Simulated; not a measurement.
# Bands, cutoff and cost in G0W0 for SnS (puckered layers in the stacking of the orthorhombic crystal)

Aim: see how the G0W0 gap of SnS (puckered layers in the stacking of the orthorhombic crystal) on PBE moves with empty bands and screening cutoff, and what each rung costs.

Method: G0W0 on PBE, plane waves, PAW.

## 1. Set-up

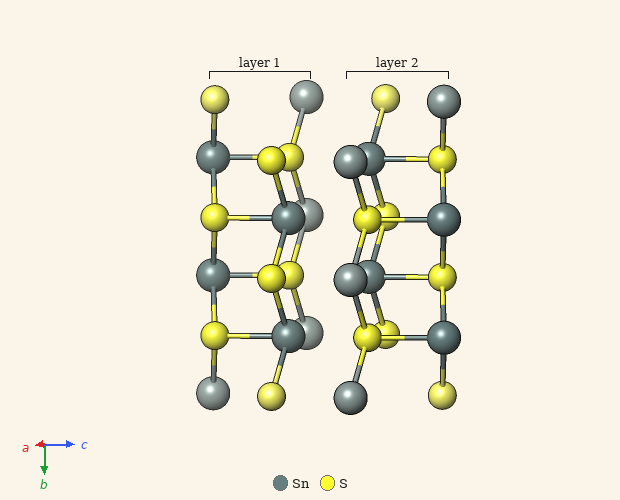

Start, viewed from the side, with the c axis across the page; tin teal, sulfur yellow. 1×2×1 cells are drawn. Some periodic images of atoms are drawn too.

The cell holds 8 atoms: 4 Sn and 4 S. Its edges and angles: a = 4.277 Å, b = 4.028 Å, c = 40.100 Å, α = 90.0°, β = 90.0°, γ = 90.0°. Regions: layer 1, 4 atoms (2 Sn and 2 S); layer 2, 4 atoms (2 Sn and 2 S). Vacuum lies along c.

The structure was relaxed with PBE-D3(BJ). The runs that relaxed it are not among those shown. The default PAW set here is soft_2. Its files were made with PBE. The Coulomb interaction is cut off across the vacuum.

## 2. 554 empty bands, screening to 50 eV

Now the one-shot GW correction: screening in the RPA, then the self-energy of the levels asked for.

File input.yaml:

```yaml
crystal:
  lattice:
    - [4.2770633389, 0.0, 0.0]
    - [0.0, 4.027955396, 0.0]
    - [0.0, 0.0, 40.1]
  atoms:
    - { symbol: Sn, position: [0.1001419708, 0.25, 0.394526042] }
    - { symbol: Sn, position: [0.6049063369, 0.75, 0.4670840176] }
    - { symbol: S, position: [0.5171980031, 0.75, 0.4024525329] }
    - { symbol: S, position: [0.0182043658, 0.25, 0.4589668621] }
    - { symbol: Sn, position: [0.8998580292, 0.75, 0.605473958] }
    - { symbol: Sn, position: [0.3950936631, 0.25, 0.5329159824] }
    - { symbol: S, position: [0.4828019969, 0.25, 0.5975474671] }
    - { symbol: S, position: [0.9817956342, 0.75, 0.5410331379] }
  periodic: [true, true, false]
kpoints:
  mp_grid: { grid: [6, 6, 1] }
hamiltonian:
  xc: pbe
scf:
  occupations: { method: fixed }
gw:
  n_empty_bands: 554
  ecut_chi: 50
  qp_bands: [v2, c2]
  qp_kpoints: band_edges
  screening: { model: contour_deformation }
```

Command:

```
> dft run input.yaml --threads 3 --pin off --max-ram 92160MiB --backend cuda --events-out ev --progress --plain --runs-dir out --devices 1 --max-vram 13GiB  # rebuilt from the run's record
```

Numbers of over 12 decimals in the logs are rounded to 6 here.

The program printed:

```text
GPUs: using 1 of 1 available (devices: 1).
Engine: dft, x86_64-unknown-linux-gnu
Pseudopotentials: kind: paw
Pseudopotential: Sn, paw, valence charge 14, recommended cutoff 420 eV (normal), Sn.paw
Pseudopotential: S, paw, valence charge 6, recommended cutoff 420 eV (normal), S.paw
Functional definition: PBE
  parameter kappa = 0.804
  parameter beta = 0.066725
  exchange = pbe_x(kappa = kappa, mu = beta*pi^2/3)
  correlation = pbe_c(beta = beta)
device memory: the entry about to start is reckoned to put 4.9 GiB on a device that reports 40.9 GiB free (of which the cap on the GPU budget leaves the run 13.0 GiB)
GPU FFT provider: cuFFT
GPU libraries: cuBLAS 13.8.2, cuFFT 12.4.0, cuSOLVER 12.3.4
Crystal: 8 atoms, lattice volume = 690.836 Å³
Basis set: ecut = 420 eV, 13477 PW (Γ)
Bands: 48, of which v1, the nominal top of the filled ones, is band 40 counted from 1 (39 counted from 0)
Symmetry: 4 space group operations
Space group: P21/m (ITA 11), of the structure as read, at distance tolerance 8.8e-5 Å
k-points: 16 of 36
Non-local potential: Sn, projectors of the file, l = 0: 2, l = 1: 2, l = 2: 2, l = 3: 2
Non-local potential: S, projectors of the file, l = 0: 2, l = 1: 2, l = 2: 2
PAW form: soft (Blöchl's): semilocal exchange-correlation on the pseudo side does not see the compensation charge
PAW one-centre angular grid: Sn, 590 points (default); XC on 64 Gauss nodes
PAW one-centre angular grid: S, 110 points (default); XC on 64 Gauss nodes
Initial density: superposition of atomic densities (neutral atoms: chi_scale 0, normalization atom), corrected by the library's trained network
Initial wavefunctions: pseudopotential atomic-orbital guess
GPU buffer pool allocated for 218700 grid points (all kernels)
GPU transforms: local potential and band sums: pruned to the plane-wave sphere, on 30×27×270
Functional: x = pbe(κ = 0.804, μ = 0.219515), c = pbe(β = 0.066725)
SCF iter   1: F=—  HF=-27708.529830 eV  |F-HF|=—  |Δ(HF+E_count)|=         —  Δρ=9.31e-4  dr2=1.54e-2  ethr=1.77e-3  ⟨swp⟩=7.5  Hψ=3659  notcnv=0  defer=90
preconditioner: auto → Resta (q_TF=auto, 1.905 Å⁻¹)  ε∞=1.6  [insulator: Δε(μ)=1.082 eV  Ē_g=16.135 eV  n_scr=80 (ndim 8)  ℏωp=12.6 eV  f_vac=0.690  ε∞_Penn≈1.6  vacuum switching on, ρ_ref=1.9e-2 e/Å³]
SCF iter   2: F=—  HF=-27708.529142 eV  |F-HF|=—  |Δ(HF+E_count)|=   6.88e-4  Δρ=5.44e-4  dr2=1.84e-2  ethr=1.92e-5  ⟨swp⟩=5.1  Hψ=2151  notcnv=0  defer=96
SCF iter   3: F=—  HF=-27708.527438 eV  |F-HF|=—  |Δ(HF+E_count)|=   1.70e-3  Δρ=3.22e-4  dr2=3.04e-3  ethr=1.92e-5  ⟨swp⟩=3.9  Hψ=977  notcnv=0  defer=96
SCF iter   4: F=—  HF=-27708.527438 eV  |F-HF|=—  |Δ(HF+E_count)|=   3.70e-7  Δρ=1.50e-4  dr2=1.73e-4  ethr=3.81e-6  ⟨swp⟩=2.3  Hψ=922  notcnv=0  defer=96
SCF iter   5: F=—  HF=-27708.527583 eV  |F-HF|=—  |Δ(HF+E_count)|=   1.45e-4  Δρ=5.82e-5  dr2=2.67e-5  ethr=2.17e-7  ⟨swp⟩=3.4  Hψ=1581  notcnv=0  defer=96
SCF iter   6: F=—  HF=-27708.527599 eV  |F-HF|=—  |Δ(HF+E_count)|=   1.57e-5  Δρ=1.57e-5  dr2=1.27e-6  ethr=3.34e-8  ⟨swp⟩=2.9  Hψ=1453  notcnv=0  defer=96
SCF iter   7: F=—  HF=-27708.527600 eV  |F-HF|=—  |Δ(HF+E_count)|=   1.81e-6  Δρ=4.24e-6  dr2=1.21e-7  ethr=1.58e-9  ⟨swp⟩=3.1  Hψ=1536  notcnv=0  defer=96
SCF iter   8: F=-27708.527600 eV  HF=-27708.527600 eV  |F-HF|=1.56e-8  |Δ(HF+E_count)|=   7.26e-8  Δρ=1.49e-6  dr2=1.57e-8  ethr=1.25e-10  ⟨swp⟩=19.0  Hψ=3745  notcnv=0
SCF 1 converged in 8 iterations: F = -27708.527600 eV  dr2 = 1.57e-8
  greatest PAW one-centre occupation: 0.992 electrons in one spin orbital (limit 2), on the Sn atom at site 4 (counted from 0), in its partial waves of l = 2
device memory: the entry about to start is reckoned to put 5.8 GiB (of the 6.0 GiB reckoned in all, the device holds 0.2 GiB already) on a device that reports 48.9 GiB free (of which the cap on the GPU budget leaves the run 12.8 GiB)
NSCF: frozen V_eff on 16 k-points
the band table was solved once the SCF had ended and its energy, with any forces and stress, was formed, with the checks that follow a solve (3942 applications of the Hamiltonian). They found nothing against the state; the energy, forces and stress were not computed again (output.eigenvalues in the input reference)
device memory: the entry about to start is reckoned to put 9.5 GiB on a device that reports 47.1 GiB free (of which the cap on the GPU budget leaves the run 13.0 GiB)
NSCF: frozen V_eff on 16 k-points
G₀W₀ screening: q 1/16
[... further progress lines ...]
SCF converged after 8 iterations
Free energy (F): -27708.527600 eV
Harris-Foulkes:  -27708.527600 eV  (|F-HF|=1.56e-8)
Internal energy: -27708.527600 eV  (E = F + TS)
E sigma→0 (E₀):  -27708.527600 eV
Fermi energy:    -4.368361 eV
--- Per-component energies (eV) ---
  E_band       = -1410.105154
  E_kinetic    = 1167.105159
  E_local      = -220055.627196  (includes V_loc(G=0)·N_el)
  E_nonlocal   = -16.544158
  E_hartree    = 109826.103990
  E_xc         = -1920.469161
  E_vxc        = -734.635636  (∫ρ·V_xc dr)
  E_paw        = -18935.348229  (= ΣΔE_a)
  E_vpaw       = -1422.612925  (= ΣTr[D̂ρ^β])
  E_aug_tail   = 0.000005  (compensation charges beyond the density's cutoff)
  E_ewald      = 102226.251990
  E_smearing   = -0.000000  (= −TS)
  E_closure    = -0.000000  (closes the sum)
  Σ components = -27708.527600   (vs F -27708.527600, Δ=0.00e0)
--- Band table (eV; the first three rows and the last of 16) ---
  k-point 0: bands = [... 36 lower, -6.3135, -6.2937, -4.9188, -4.8001, -3.1795, -1.8229 (-1.8228°), -1.3713 (-1.3713°), -1.2935 (-1.2935°), ... 4 higher]
  k-point 1: bands = [... 36 lower, -6.0529, -5.7196, -4.9597, -4.8714, -2.9514, -1.9773, -1.6685 (-1.6684°), -1.1596 (-1.1596°), ... 4 higher]
  k-point 2: bands = [... 36 lower, -5.6253, -5.3828, -5.0715, -4.7180, -3.2836, -2.5858, -2.2564, -2.0120, ... 4 higher]
  k-point 15: bands = [... 36 lower, -6.3737, -6.3737, -5.8823, -5.8823, -1.3409, -1.3409, -1.3027, -1.3027, ... 4 higher]
  ° read free of the cell's end (the report's vacuum.weakly_bound_levels)
--- G₀W₀: contour deformation, 6 samples at zero and on the imaginary axis and 1 off it, 36 q-points, 554 empty bands' worth ---
  eigenvalues of the whole cell's RPA ε∞ on this k-mesh (on a slab, of 1 + 4πα/V) = 1.2571, 4.4845, 4.9174; static W/v taken at q = 0 is 0.390140
  gw.qp_kpoints: band_edges: 10 of 16 stored k-points solved, in 1 pass; an edge of the gap read off the rows below is read off those points alone
    valence top: of the k-points left out ik 6 came nearest to being solved in a further pass, in band 40 (counted from 1, as in the quasiparticle table): it holds the edge there only if its correction is more favourable than any solved in that band by at least 0.702 eV; those differ by 0.218 eV
    conduction bottom: of the k-points left out ik 6 came nearest to being solved in a further pass, in band 41 (counted from 1, as in the quasiparticle table): it holds the edge there only if its correction is more favourable than any solved in that band by at least 0.500 eV; those differ by 0.137 eV
    ik  band        ε_KS         Σx   Σc(E_QP)       V_xc       Z   E_QP_lin       E_QP  E_QP is
     0    39     -4.9188   -17.0080     1.8376   -15.0036  0.7243    -5.0863    -5.0855  root
     0    40     -4.8001   -16.9274     1.6760   -15.1197  0.7263    -4.9323    -4.9318  root
     0    41     -3.1795    -6.7654    -2.9921   -10.0942  0.7647    -2.8398    -2.8428  root
     0    42     -1.8229    -5.9669    -3.0495    -9.3720  0.7596    -1.4626    -1.4673  root
     1    39     -4.9597   -16.9193     1.8081   -14.9391  0.7243    -5.1326    -5.1318  root
     1    40     -4.8714   -16.5483     1.5008   -14.9110  0.7298    -5.0084    -5.0079  root
     1    41     -2.9514    -6.7911    -3.0859   -10.2374  0.7627    -2.5874    -2.5910  root
     1    42     -1.9773    -8.6708    -3.3652   -12.4963  0.7467    -1.5100    -1.5170  root
     2    39     -5.0715   -16.1200     1.5226   -14.3850  0.7275    -5.2852    -5.2839  root
     2    40     -4.7180   -15.9673     1.0756   -14.7728  0.7417    -4.8373    -4.8369  root
     2    41     -3.2836    -8.6103    -2.9849   -11.9739  0.7597    -2.9015    -2.9050  root
     2    42     -2.5858    -8.1450    -3.2189   -11.8165  0.7532    -2.1273    -2.1332  root
     3    39     -5.0706   -15.5882     1.2465   -14.1201  0.7336    -5.2935    -5.2922  root
     3    40     -5.0706   -15.5882     1.2465   -14.1201  0.7336    -5.2935    -5.2922  root
     3    41     -2.9088    -8.2552    -3.0659   -11.7266  0.7548    -2.4989    -2.5033  root
     3    42     -2.9088    -8.2552    -3.0659   -11.7266  0.7548    -2.4989    -2.5033  root
     4    39     -5.1551   -16.6336     1.8054   -14.6312  0.7249    -5.3532    -5.3521  root
     4    40     -4.8898   -16.6737     1.6199   -14.9093  0.7266    -5.0349    -5.0344  root
     4    41     -2.9719    -7.0437    -3.0713   -10.4924  0.7619    -2.5906    -2.5946  root
     4    42     -1.8636    -8.3581    -3.3657   -12.1912  0.7490    -1.3887    -1.3962  root
     5    39     -5.0701   -16.4680     1.6820   -14.5885  0.7260    -5.2688    -5.2677  root
     5    40     -4.8255   -16.3780     1.3440   -14.9086  0.7331    -4.9514    -4.9510  root
     5    41     -2.7554    -7.3104    -3.1493   -10.8697  0.7594    -2.3405    -2.3454  root
     5    42     -2.3303    -8.2465    -3.3186   -12.0201  0.7549    -1.8691    -1.8753  root
[...]
9    39     -5.1265   -16.0061     1.5337   -14.2610  0.7283    -5.3391    -5.3378  root
     9    40     -4.8234   -16.1998     1.2436   -14.8204  0.7352    -4.9597    -4.9592  root
     9    41     -2.6205    -8.5299    -3.1748   -12.1789  0.7571    -2.1399    -2.1463  root
     9    42     -2.3974    -7.9375    -3.2811   -11.6684  0.7548    -1.9415    -1.9475  root
    12    39     -4.8769   -15.4204     1.0941   -14.1616  0.7351    -5.0423    -5.0416  root
    12    40     -4.3684   -15.7268     0.4805   -15.2424  0.7483    -4.3722    -4.3722  root
    12    41     -2.8910    -8.8859    -2.9278   -12.2262  0.7585    -2.4742    -2.4785  root
    12    42     -2.7150    -8.7942    -2.9924   -12.2379  0.7533    -2.2581    -2.2637  root
```

It took 84 s on 1 × NVIDIA H100 80GB HBM3 (shared by 6 runs) with 3 threads of AMD EPYC 7R13 (Zen 3), shared host; peak memory 4.1 GiB; 2.6 min of CPU time.

The column dr2 measures how far the density is from self-consistency, as an energy; F and HF (Harris–Foulkes) agree once it is small.

Numbers from this step:

```yaml
bands_summed: 594
plane_waves_in_the_screening_matrix: 599
q_points_in_the_mesh: 36
g0w0_gap_on_the_mesh: 1.467 eV
k_of_the_valence_top: -0.5, 0, 0
k_of_the_conduction_bottom: 0, 0.3333, 0
starting_gap_on_the_mesh: 1.085 eV
z_at_the_valence_top: 0.7483
z_at_the_conduction_bottom: 0.7597
least_direct_g0w0_gap_on_the_computed_points: 1.894 eV
```

The gap on the mesh goes from 1.08 eV to 1.47 eV, a correction of +0.38 eV. Between the two edge states, bare exchange in place of the xc potential would open the gap by 3.85 eV, and correlation takes back 3.47 eV.

## 3. 1339 empty bands, screening to 90 eV

Bands and screening cutoff are moved together, since each hides the error of the other.

input.yaml: that of step 2 with these lines changed.

```diff
@@ -21,5 +21,6 @@
   occupations: { method: fixed }
+  convergence: { dr2_threshold: 1.0e-10 }
 gw:
-  n_empty_bands: 554
-  ecut_chi: 50
+  n_empty_bands: 1339
+  ecut_chi: 90.0
   qp_bands: [v2, c2]
```

The program printed:

```text
GPUs: using 1 of 1 available (devices: 1).
[...]
GPU FFT provider: cuFFT
GPU libraries: cuBLAS 13.8.2, cuFFT 12.4.0, cuSOLVER 12.3.4
Crystal: 8 atoms, lattice volume = 690.836 Å³
Basis set: ecut = 420 eV, 13477 PW (Γ)
Bands: 48, of which v1, the nominal top of the filled ones, is band 40 counted from 1 (39 counted from 0)
[... 1 set-up line as in the run before ...]
[...]
k-points: 16 of 36
[...]
GPU buffer pool allocated for 218700 grid points (all kernels)
[...]
SCF iter   1: F=—  HF=-27708.529830 eV  |F-HF|=—  |Δ(HF+E_count)|=         —  Δρ=9.31e-4  dr2=1.54e-2  ethr=1.77e-3  ⟨swp⟩=7.5  Hψ=3659  notcnv=0  defer=90
[...]
SCF iter  10: F=-27708.527600 eV  HF=-27708.527600 eV  |F-HF|=1.78e-10  |Δ(HF+E_count)|=   2.00e-9  Δρ=9.84e-8  dr2=9.54e-11  ethr=1.00e-12  ⟨swp⟩=20.1  Hψ=4152  notcnv=0
SCF 1 converged in 10 iterations: F = -27708.527600 eV  dr2 = 9.54e-11
[...]
NSCF: frozen V_eff on 16 k-points
[...]
WARN: eigensolver did not converge (k=15): 2 band(s) unlocked after 6 eigensolves, warm-restarted (20 sweeps on the last) at ethr=2.75e-11 eV (storage-precision floor; scheduled 1.00e-12 eV) (lowest unlocked band 1382, counted from 0; max residual 1.44e-4 eV among the unlocked bands, 1.44e-4 eV over every band; other slots of this pass that fall short are told together in one closing line; warning suppressed until the next SCF loop or pass starts)
G₀W₀ screening: q 1/16
[... further progress lines ...]
SCF converged after 10 iterations
Free energy (F): -27708.527600 eV
[...]
k-point 2: bands = [... 36 lower, -5.6253, -5.3828, -5.0715, -4.7180, -3.2837, -2.5858, -2.2564, -2.0120, ... 4 higher]
  k-point 15: bands = [... 36 lower, -6.3738, -6.3738, -5.8823, -5.8823, -1.3410, -1.3410, -1.3028, -1.3028, ... 4 higher]
  ° read free of the cell's end (the report's vacuum.weakly_bound_levels)
[...]
band pass: the eigensolver left bands unlocked in 1 slot; of largest residual, k=15: 1 band unlocked, the lowest band 1383 (counted from 1), max residual 1.44e-4 eV over all its bands; `*` marks the rows of those k-points, and any row can be off: every row's sums read bands of every k-point
  bands read: the sum over 1379 bands ends inside a degenerate multiplet in 4 slots, whose members it reads at an even weight; the widest, k=3: bands 1379 to 1380 (counted from 1) at 1/2 each
[...]
0    39     -4.9188   -17.0080     1.5613   -15.0036  0.7188    -5.3680    -5.3619  root
     0    40     -4.8001   -16.9274     1.3935   -15.1197  0.7208    -5.2194    -5.2143  root
     0    41     -3.1795    -6.7654    -3.1633   -10.0942  0.7632    -3.0133    -3.0140  root
     0    42     -1.8229    -5.9668    -3.2092    -9.3719  0.7565    -1.6255    -1.6270  root
     1    39     -4.9598   -16.9193     1.5319   -14.9391  0.7189    -5.4143    -5.4080  root
     1    40     -4.8714   -16.5483     1.2210   -14.9110  0.7246    -5.2928    -5.2877  root
     1    41     -2.9514    -6.7911    -3.2598   -10.2374  0.7611    -2.7640    -2.7649  root
     1    42     -1.9773    -8.6709    -3.5781   -12.4964  0.7437    -1.7281    -1.7299  root
[...]
12    39     -4.8770   -15.4204     0.8320   -14.1616  0.7306    -5.3089    -5.3038  root
    12    40     -4.3684   -15.7267     0.1663   -15.2424  0.7439    -4.6887    -4.6864  root
    12    41     -2.8910    -8.8859    -3.1441   -12.2262  0.7558    -2.6939    -2.6948  root
    12    42     -2.7150    -8.7942    -3.1995   -12.2379  0.7505    -2.4693    -2.4708  root
[key lines of the parts left out:]
Fermi energy:    -4.368401 eV
```

Run time: 4.2 min. Hardware: 1 × NVIDIA H100 80GB HBM3 (shared by 6 runs) with 3 threads; peak memory 11 GiB.

This step gave:

| Item | Value |
| --- | --- |
| bands summed | 1379 |
| plane waves in the screening matrix | 1335 |
| q-points in the mesh | 36 |
| G0W0 gap on the mesh | 1.592 eV |
| k of the valence top | -0.5, 0, 0 |
| k of the conduction bottom | 0, 0.3333, 0 |
| starting gap on the mesh | 1.085 eV |
| Z at the valence top | 0.7439 |
| Z at the conduction bottom | 0.7572 |
| least direct G0W0 gap on the computed points | 1.992 eV |

Against the run with 6×6×1 mesh, 554 empty bands, screening to 50 eV, the gap moves by +0.12 eV.

## 4. Convergence and cost

Times are wall times on 1 × NVIDIA H100 80GB HBM3 (shared by 6 runs) with 3 threads of AMD EPYC 7R13 (Zen 3), shared host, good to a factor of about two.

| mesh | files | frequency | bands summed | cutoff (eV) | start (eV) | G0W0 (eV) | time | host memory (GiB) |
| --- | --- | --- | --- | --- | --- | --- | --- | --- |
| 6×6×1 | default PAW | contour deformation | 594 | 50 | 1.085 | 1.467 | 84 s | 4.1 |
| 6×6×1 | default PAW | contour deformation | 1379 | 90 | 1.085 | 1.592 | 4.2 min | 11 |

The parts of the quasiparticle energy at the two band edges (eV; QP = start + Σx + Σc − Vxc):

| run | edge | start | Σx | Σc | Vxc | Z | QP |
| --- | --- | --- | --- | --- | --- | --- | --- |
| 594 bands | valence top | -4.37 | -15.73 | 0.48 | -15.24 | 0.75 | -4.37 |
| 594 bands | conduction bottom | -3.28 | -8.61 | -2.98 | -11.97 | 0.76 | -2.90 |
| 1379 bands | valence top | -4.37 | -15.73 | 0.17 | -15.24 | 0.74 | -4.69 |
| 1379 bands | conduction bottom | -3.28 | -8.61 | -3.17 | -11.97 | 0.76 | -3.09 |

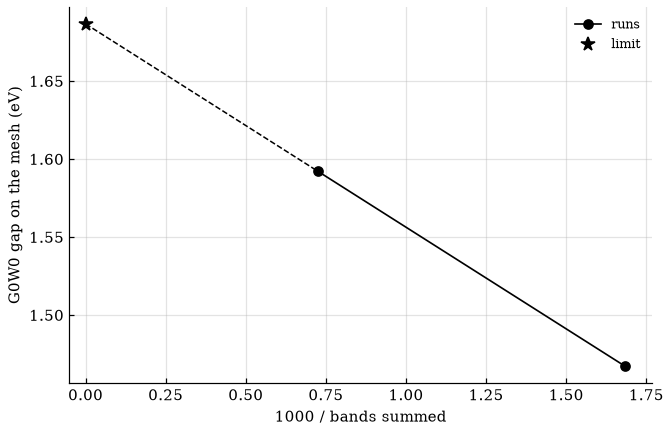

The gap against one over the number of bands; the dashed line carries the two highest rungs to the limit.

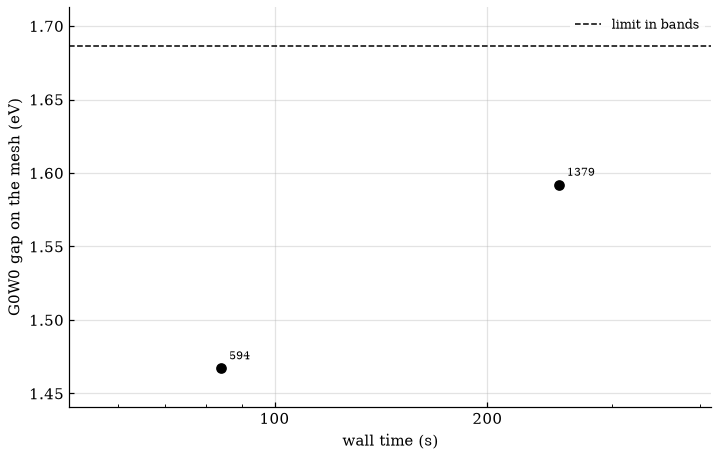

Result against wall time.

## 5. Summary of results

```json
{
  "594 bands, 50 eV": "1.467 eV",
  "1379 bands, 90 eV": "1.592 eV",
  "estimated limit in bands and cutoff": "1.69 eV",
  "mesh and start": "6×6×1, PBE"
}
```

In words: A line in one over the bands through the two rungs gives 1.69 eV, +0.09 eV from the top rung; with two points alone it is an unchecked estimate. The rungs stand 0.22 eV (594 bands) and 0.09 eV (1379 bands) from it. From 594 to 1379 bands the gap moves by +0.12 eV while the time grows 3.0-fold. Σc changes by −0.31 eV at the valence top and −0.19 eV at the conduction bottom, so the levels themselves move more than the gap between them. The mesh in the plane is coarse for a sheet; gap and any exciton binding can still move on denser ones. The many-body steps are scalar-relativistic: spin-orbit coupling is not in them.

[Paths, hosts, dates, memory and timing lines, banners, echoed tables and standing remarks are left out of the program output.]

[Logs are printed without paths, hosts, clocks, repeated set-up lines and the standing remarks that a program may print on its own settings, such as how far it seeks lower states.]

[Runs of the session that timed out or met a known fault of the program may be left out.]

[Cells called generated may have been cut or substituted from an entry of the Crystallography Open Database or the Materials Project.]

[Hosts, paths, dates, database ids (printed as entryN), source tags and the programs' standing remarks are cut or masked in the printed files.]
